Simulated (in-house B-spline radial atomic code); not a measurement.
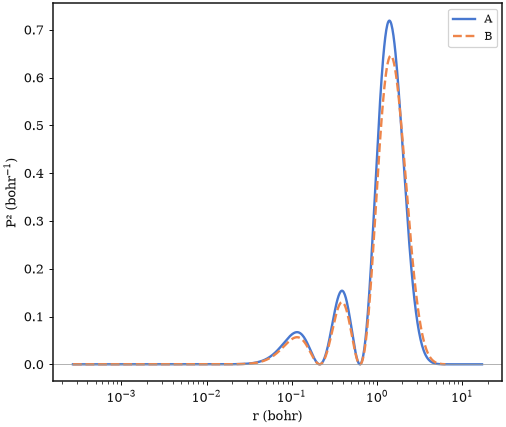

W²⁺ (Z = 74, 72 electrons) was computed in two configurations: [Kr] 4d10 4f14 5s2 5p5 5d4 5f1 (high spin); [Xe] 4f14 5d4 (high spin). Theory: non-relativistic LDA (Slater, VWN5), spin-polarised, spherical fractional occupations, point nucleus, basis-set limit (computed with an in-house B-spline radial code).

The plot shows P² of the 5d up orbital in both runs.

### Which curve belongs to which run?

A is [Kr] 4d10 4f14 5s2 5p5 5d4 5f1 (high spin) (⟨r⟩ = 1.70 bohr, eigenvalue −28.7 eV); B is [Xe] 4f14 5d4 (high spin) (⟨r⟩ = 1.83 bohr, eigenvalue −21.7 eV). The orbital is smaller where the other electrons screen the nucleus less.

Time and hardware: of two timed runs behind this, the shorter took 0.25 s of wall time and the longer 0.48 s, on one thread (processor not recorded).
